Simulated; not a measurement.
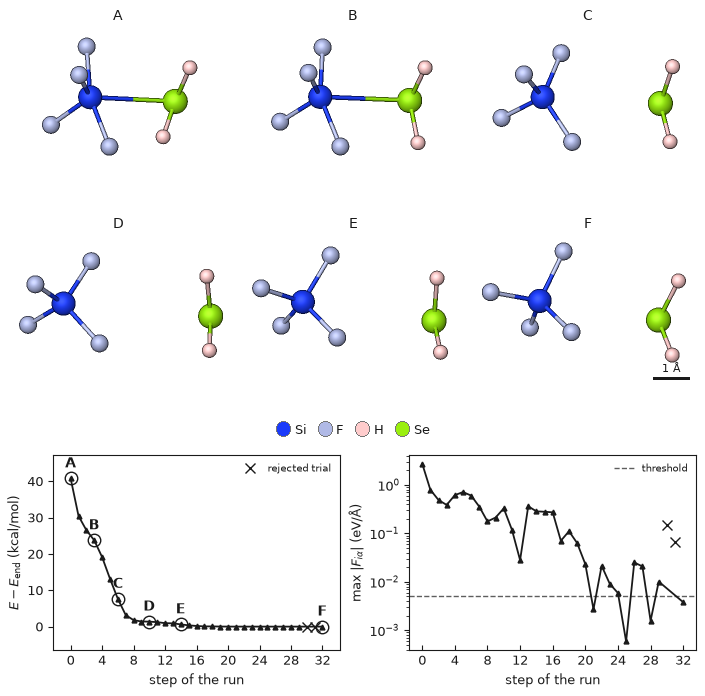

Frames of a relaxation of SiH2SeF4 (started from a transition state, displaced along its imaginary mode), marked on the history of the run. A ball-and-stick model, seen face on.

Theory: RKS PBE0-D4/def2-TZVP.

The input:
```yaml
crystal:
  periodic: [false, false, false]
  atoms:
    - {symbol: Si, position_ang: [-0.645305, -0.157395, -0.415105]}
    - {symbol: F, position_ang: [0.705453, -0.791157, -1.094235]}
    - {symbol: F, position_ang: [-1.104220, -1.593445, 0.075776]}
    - {symbol: F, position_ang: [-1.688641, 0.669939, 0.537741]}
    - {symbol: F, position_ang: [-1.126383, 0.457459, -1.795057]}
    - {symbol: H, position_ang: [1.626328, 0.169715, -0.062541]}
    - {symbol: Se, position_ang: [1.182977, 1.097360, 0.813203]}
    - {symbol: H, position_ang: [1.049791, 0.147624, 1.940118]}
basis:
  gaussian: {orbitals: def2-TZVP}
hamiltonian: {xc: pbe0, dispersion: d4}
relax: {f_tol: 0.005, max_steps: 200}
```

Launched with:
```bash
dft run in.yaml --threads 8 --pin off --events-out ev --progress --plain --max-ram 19148MiB
```

> Describe the path.

F3 moves most after the best rigid fit: 1.69 Å. By element the largest moves are F 1.69 Å, H 1.16 Å, Si 0.69 Å, Se 0.65 Å. Some distances before and after: Si1–Se7 2.535 → 3.762 Å, F2–Se7 2.726 → 3.587 Å, H6–Se7 1.351 → 1.467 Å, Si1–F2 1.639 → 1.563 Å. Bonds break, among them: Si1–Se7 (2.53 → 3.76 Å). Bond angles that change, for instance: F2–Si1–F4 164.0° → 110.5°, F2–Si1–F5 92.3° → 110.6°, F2–Si1–F3 91.0° → 108.2°. After 30 accepted moves (32 points after the start) the energy has fallen by 40.8 kcal/mol. The largest force component goes from 2.8 to 0.0038 eV/Å. The line search rejected the trial steps at points 30, 31 of the run, counted from 0. The forces were under the threshold at step 21 (counted from 0), but the run went on from there. From step 0 to 3: H6 moves most (0.58 Å), energy −17.0 kcal/mol. From step 3 to 6: F3 moves most (0.55 Å), energy −16.1 kcal/mol. From step 6 to 10: Se7 moves most (0.61 Å), energy −6.25 kcal/mol. From step 10 to 14: F5 moves most (0.56 Å), energy −0.76 kcal/mol. From step 14 to 32: F5 moves most (0.39 Å), energy −0.61 kcal/mol.

```tsv
step	E − E(0), kcal/mol	largest force component, eV/Å	note
0	0.00	2.7590	
1	-10.33	0.7964	
2	-14.25	0.4895	
3	-17.03	0.3872	
4	-21.67	0.6170	
5	-27.62	0.7140	
6	-33.16	0.6047	
7	-37.61	0.3567	
8	-39.00	0.1768	
9	-39.38	0.2127	
10	-39.41	0.3288	
11	-39.55	0.1192	
12	-39.83	0.0281	
13	-39.88	0.3635	
15	-40.43	0.2799	
16	-40.60	0.2726	
17	-40.72	0.0705	
18	-40.72	0.1110	
19	-40.76	0.0630	
20	-40.77	0.0232	
22	-40.78	0.0215	
23	-40.78	0.0091	
24	-40.78	0.0059	
25	-40.78	0.0006	
26	-40.78	0.0251	
27	-40.78	0.0208	
29	-40.78	0.0101	
30	-40.76	0.1495	rejected
31	-40.77	0.0658	rejected
32	-40.78	0.0038
```

Time and hardware: the PBE0-D4/def2-TZVP run behind this (8 atoms in its input) needed 82 s (wall time) on 8 threads of Arm Neoverse V1. The host was shared with other jobs. The program was a development build.
